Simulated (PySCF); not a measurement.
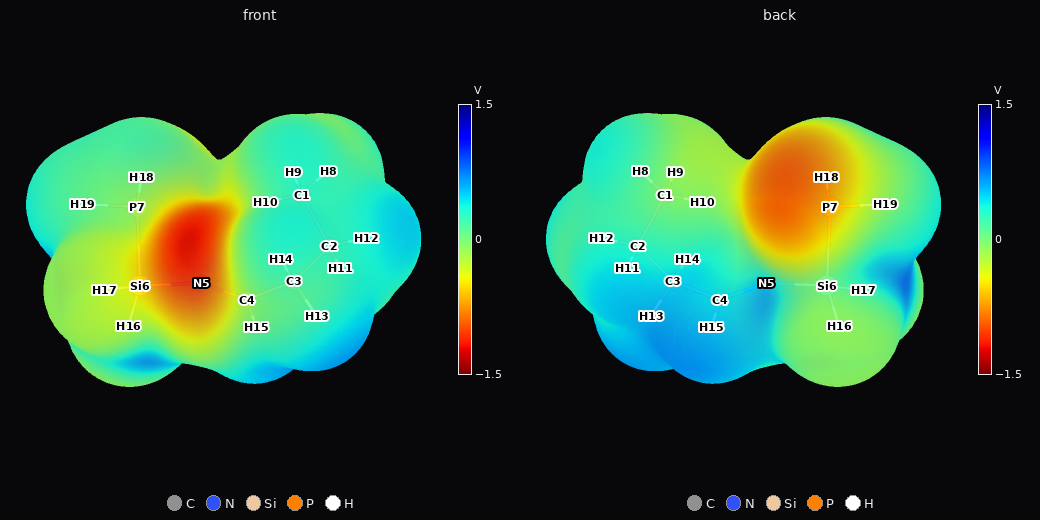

The picture shows: C$_{4}$H$_{12}$NPSi. The molecular electrostatic potential painted on the density surface at 0.001 e/bohr³, seen from the front and from behind; the colour scale runs from red (negative) to blue (positive).

Geometry: GFN2-xTB.

Level of theory: PBE0/pcSseg-1, SCF density, gas phase, non-relativistic in PySCF 2.14.0.

Input

```
{"job": {"kind": "nmr", "xc": "PBE0", "basis": "pcSseg-1"}, "charge": 0, "multiplicity": 1}
C     -1.610884    -1.342179     0.317266
C     -2.271208     0.018768     0.136841
C     -1.378164     1.155845     0.655372
C     -0.153556     1.256446    -0.189165
N      0.978103     0.945787     0.249228
Si     2.538827     0.692123    -0.393587
P      2.585229    -1.545430    -0.621918
H     -2.252749    -2.129686    -0.070791
H     -1.425227    -1.538316     1.370820
H     -0.657508    -1.382985    -0.207153
H     -2.488689     0.185547    -0.920880
H     -3.218199     0.039754     0.680190
H     -1.928691     2.097990     0.603930
H     -1.091119     0.961338     1.688878
H     -0.329057     1.583614    -1.222235
H      2.907691     1.240792    -1.706533
H      3.414019     1.214010     0.654259
H      2.411210    -1.811708     0.721967
H      3.960169    -1.632459    -0.521547
```

Launched as:

```sh
OMP_NUM_THREADS=1 python probes_run.py task.json out
```

**Which sites attract a positive test charge, and which a negative one?**

A positive charge is drawn to the negative regions and a negative charge to the positive ones. The most negative region (about −1.2 V, or −28 kcal/mol for a unit charge) lies over N5, the most positive (about +0.7 V, or +16 kcal/mol for a unit charge) over Si6 and H15. N5 is a likely acceptor of a hydrogen bond.

Timing: the PBE0/pcSseg-1 NMR shielding run behind this (19 atoms in its input) took 39 s on one thread of Arm Neoverse V1, with a peak memory of 0.86 GiB. The host was shared, so the time is rough.
